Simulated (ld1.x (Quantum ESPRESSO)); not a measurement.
**Run report: Se, pseudopotential generation**

- system: selenium (Se, Z = 34), core [Ar] 3d10, reference valence 4s2 4p2 (an ion of charge +2), valence charge 6.
- method: RRKJ potential, LDA (PZ), scalar-relativistic, made with ld1.x (Quantum ESPRESSO) 7.5

## The input
```
 &input
   title='Se', zed=34., rel=1, dft='PZ', iswitch=3,
   config='[Ar] 3d10 4s2 4p2',
   nld=2, rlderiv=1.75, eminld=-5.0, emaxld=5.0, deld=0.02
 /
 &inputp
   pseudotype=2, tm=.false., lloc=-2, rcloc=1.15,
   nlcc=.true.,
   file_pseudopw='Se.UPF', file_wfcaegen='ae.wfc', file_wfcncgen='nc.wfc', file_beta='beta', file_chi='chi'
 /
2
4S  1  0   2.00   0.00  1.55  1.55  0.0
4P  2  1   2.00   0.00  1.60  1.60  0.0
 &test
   configts(1)='4s2 4p2'
 /
```

Hardware: 1 CPU thread, shared host.

Command:
```bash
ld1.x < Se.in > Se.out
```

## Log
```
     Program LD1 v.7.5
     --------------------------- All-electron run ----------------------------

     Se
     scalar relativistic calculation

     atomic number is 34.00
     dft =PZ   lsd =0 sic =0 latt =0  beta=0.20 tr2=1.0E-14
     Exchange-correlation= PZ
                           (   1   1   0   0   0   0   0)
     mesh =1211 r(mesh) =  99.34906 a.u. xmin = -7.00 dx = 0.01250
     1 Ry =  13.60569312 eV, c = 137.03599908

     n l     nl                  e(Ry)          e(Ha)          e(eV)
     1 0     1S 1( 2.00)      -919.2389      -459.6194    -12506.8822
     2 0     2S 1( 2.00)      -119.6299       -59.8150     -1627.6482
     2 1     2P 1( 6.00)      -105.5365       -52.7683     -1435.8974
     3 0     3S 1( 2.00)       -17.3058        -8.6529      -235.4570
     3 1     3P 1( 6.00)       -12.8979        -6.4490      -175.4855
     3 2     3D 1(10.00)        -5.5939        -2.7969       -76.1087
     4 0     4S 1( 2.00)        -2.7864        -1.3932       -37.9103
     4 1     4P 1( 2.00)        -1.8895        -0.9447       -25.7075

     final scf error:  1.7E-15 reached in  27 iterations

     Etot =   -4851.253885 Ry,   -2425.626942 Ha,  -66004.671617 eV

     Ekin =    4948.775972 Ry,    2474.387986 Ha,   67331.527208 eV
     Encl =  -11649.730986 Ry,   -5824.865493 Ha, -158502.664765 eV
     Eh   =    2017.554115 Ry,    1008.777057 Ha,   27450.222145 eV
     Exc  =    -167.852985 Ry,     -83.926493 Ha,   -2283.756205 eV

     normalization and overlap integrals

     s(1S/1S) =  1.000000  <r> =   0.0441  <r2> =    0.0026  r(max) =   0.0287
     s(2S/2S) =  1.000000  <r> =   0.1962  <r2> =    0.0454  r(max) =   0.1651
     s(2P/2P) =  1.000000  <r> =   0.1713  <r2> =    0.0359  r(max) =   0.1318
     s(3S/3S) =  1.000000  <r> =   0.5751  <r2> =    0.3809  r(max) =   0.5021
     s(3P/3P) =  1.000000  <r> =   0.5901  <r2> =    0.4087  r(max) =   0.5021
     s(3D/3D) =  1.000000  <r> =   0.6289  <r2> =    0.4940  r(max) =   0.4487
     s(4S/4S) =  1.000000  <r> =   1.6873  <r2> =    3.2358  r(max) =   1.4713
     s(4P/4P) =  1.000000  <r> =   1.9805  <r2> =    4.4933  r(max) =   1.6882

     ------------------------ End of All-electron run ------------------------

     --------------------- Generating NC pseudopotential ---------------------

      Generating local potential from pseudized AE potential:
      Matching radius rcloc =   1.1500
      Enforcing V''(0)=0 (lloc=-2)

      Local pseudo, rcloc= 1.160 Estimated cut-off energy=    23.15 Ry

      Computing core charge for nlcc:

       r > 1.16 : true rho core
       r < 1.16 : rho core = a sin(br)/r    a=   6.99  b=   2.33

      Integrated core pseudo-charge :   4.52

      Wfc   4S  rcut= 1.566  Estimated cut-off energy=       50.78 Ry
     l=   0 Node at 0.46586447
      This function has    1 nodes for 0 < r <    1.566

 %%%%%%%%%%%%%%%%%%%%%%%%%%%%%%%%%%%%%%%%%%%%%%%%%%%%%%%%%%%%%%%%%%%%%%%%%%%%%%
     Error in routine compute_phi (1):
     phi has nodes before r_c
 %%%%%%%%%%%%%%%%%%%%%%%%%%%%%%%%%%%%%%%%%%%%%%%%%%%%%%%%%%%%%%%%%%%%%%%%%%%%%%

     stopping ...
```

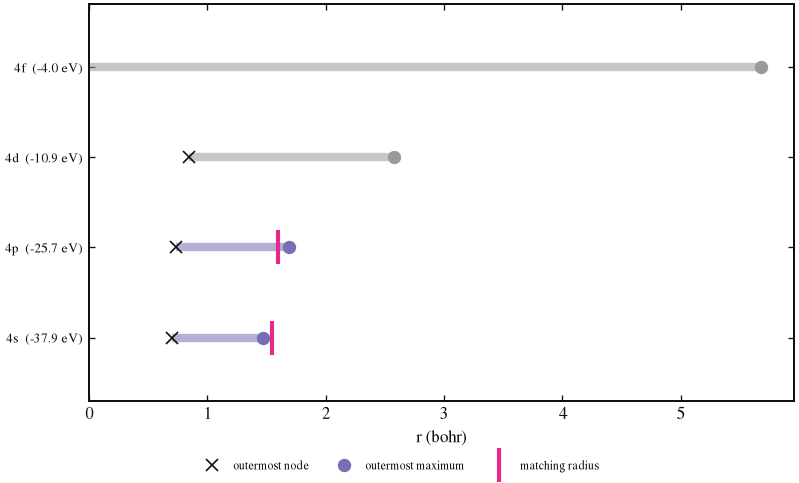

Fig. 1: Outer shells of the all-electron reference atom: each bar runs from the outermost node (or the nucleus) to the outermost maximum of u(r); the tick is the radius chosen for the pseudo-wave. Shells without a tick have no pseudo-wave of their own. Levels, nodes and maxima are from ld1.x, scalar-relativistic.

- Radii against the shells: 4s: 1.55 bohr, outside the maximum; 4p: 1.60 bohr, between node and maximum.

## Outcome

```tsv
quantity	value
outcome	ended with an error
```

## Diagnosis

The generator stopped with the message “compute_phi: phi has nodes before r_c”. In words: the RRKJ expansion in Bessel functions gave a pseudo-wave with a node inside its radius.

Cost: the run behind this lasted 0.09 s of wall time on one thread (processor not recorded).
